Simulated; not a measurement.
PHF2 (difluorophosphine): the energy, rung by rung

PHF2: 4 atoms, total charge 0, spin state singlet. SMILES: `FPF`. The coordinates come from a GFN2-xTB relaxation.

```jsonl
{"atom": "F", "x (Å)": "1.2007", "y (Å)": "0.6039", "z (Å)": "-0.2440"}
{"atom": "P", "x (Å)": "-0.0208", "y (Å)": "-0.4330", "z (Å)": "-0.4600"}
{"atom": "F", "x (Å)": "-1.1772", "y (Å)": "0.6655", "z (Å)": "-0.1956"}
{"atom": "H", "x (Å)": "-0.0027", "y (Å)": "-0.8363", "z (Å)": "0.8997"}
```

Each level gives the energy change with the F1–P2 bond stretched from 1.617 to 2.425 Å (eV). The values are calculated.

```csv
level,kind,program,value (eV),less FCI/STO-3G,CPU time (all runs)
HF/STO-3G (restricted),Hartree–Fock,unnamed code,5.05,+2.89,0.2 s
SVWN5/STO-3G (restricted),LDA,unnamed code,3.09,+0.93,1.4 s
BLYP/STO-3G (restricted),GGA,unnamed code,2.57,+0.41,2.1 s
BHLYP/STO-3G (restricted),global hybrid,unnamed code,3.98,+1.82,1.9 s
CAM-B3LYP/STO-3G (restricted),range-separated hybrid,unnamed code,3.60,+1.44,2.4 s
wB97X/STO-3G (restricted),range-separated hybrid,unnamed code,3.64,+1.48,8.7 s
RPA@PBE/STO-3G (restricted),RPA,unnamed code,2.04,-0.12,3.1 s
CCSDTQ/STO-3G (restricted),coupled cluster or CI,unnamed code,2.16,0.00,20 s
FCI/STO-3G,exact in the basis,unnamed code,2.16,0.00,0.97 s
```

FCI/STO-3G is exact within its basis and frozen core, so for wave-function methods in that basis the difference is their error; functionals converge differently with the basis, so for them it is only a difference. A spin-restricted reference rises too steeply as a bond breaks; here HF/STO-3G, SVWN5/STO-3G, BLYP/STO-3G, BHLYP/STO-3G, CAM-B3LYP/STO-3G, wB97X/STO-3G lie well above the multireference or unrestricted value. The first shape isn't each level's own minimum. The values span 2.04 to 5.05 eV. All rows use very small basis sets, so none should be taken for the real molecule's value. Times are those of the runs behind each value, whatever else they computed, on shared processors: orders of magnitude only.

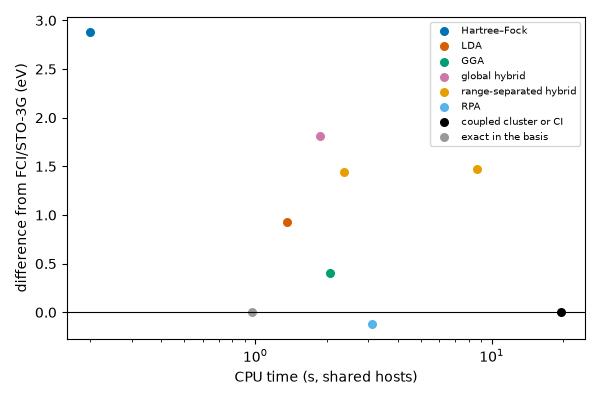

Difference from FCI/STO-3G against processor time, one point a level.

Hardware for the timed run behind this: one thread of Arm Neoverse V1. The host was shared with other jobs. The program was a development build.
